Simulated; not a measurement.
Al3Ga2As5 (10 atoms in the cell), run with an electronic-structure code.

```
crystal:
  lattice:
    - [-2.0281113261, 10.1416335873, 2.8667649931]
    - [2.0281113261, -10.1416335873, 2.8667649931]
    - [2.0281113261, 10.1416335873, -2.8667649931]
  atoms:
    - { symbol: Al, position: [0.0001293959, 0.0001293959, 0.0] }
    - { symbol: Al, position: [0.7997186652, 0.9998339105, 0.7998847547] }
    - { symbol: Al, position: [0.1999491558, 0.9998339105, 0.2001152453] }
    - { symbol: Ga, position: [0.6000584176, 6.49713e-05, 0.5999934463] }
    - { symbol: Ga, position: [0.400071525, 6.49713e-05, 0.4000065537] }
    - { symbol: As, position: [0.3484769895, 0.2484043739, 0.1000726157] }
    - { symbol: As, position: [0.7514711975, 0.2514711975, 0.5] }
    - { symbol: As, position: [0.1483317582, 0.2484043739, 0.8999273843] }
    - { symbol: As, position: [0.5506488281, 0.2508964477, 0.2997523804] }
    - { symbol: As, position: [0.9511440673, 0.2508964477, 0.7002476196] }
basis:
  ecutwfc: 420
kpoints:
  mp_grid: { grid: [8, 7, 9] }
hamiltonian:
  xc: pbe
scf:
  occupations: { method: gaussian, width: 0.02 }
  max_iter: 75
output:
  forces: true
  eigenvalues: true
  stress: true
```

Launched with:
```bash
dft run input.yaml --threads 4 --pin off --max-ram 8192MiB --backend cpu --events-out ev --progress --plain --runs-dir out
```

Will this run converge, and how?

Answer. It converged, after 8 iterations. The residual falls at every step. The input holds an odd setting (a mesh that breaks the symmetry). The SCF closed; whether the result suffers isn't judged here.

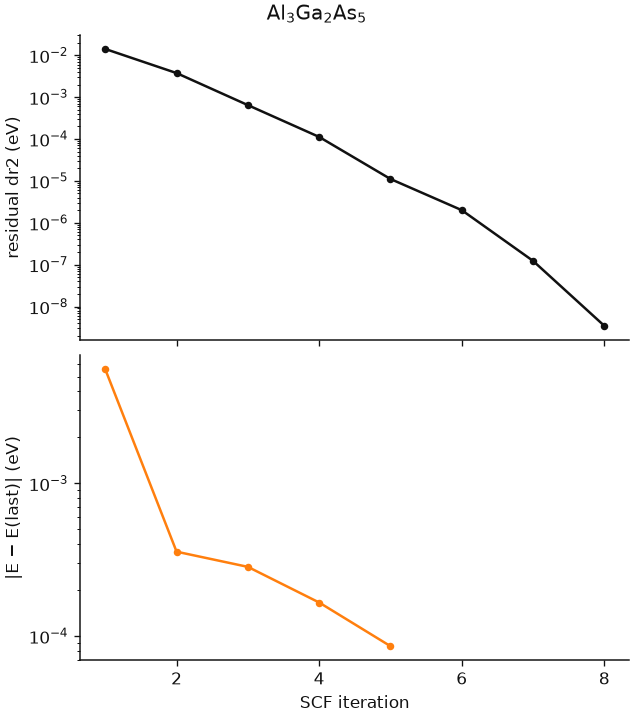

SCF iterations of a calculation: density residual dr2, distance of the Harris–Foulkes energy from its last value. Energy differences below 3 × 10⁻⁶ eV aren't drawn. The starting density is a sum of atomic densities corrected by a trained network.

Timing: the run behind this (10 atoms in its input) took 2.2 min of wall time on 4 threads of Intel Xeon at 2.5 GHz (Skylake/Cascade Lake), with a peak memory of 2.6 GiB. The host was shared with other jobs. The program was a development build.
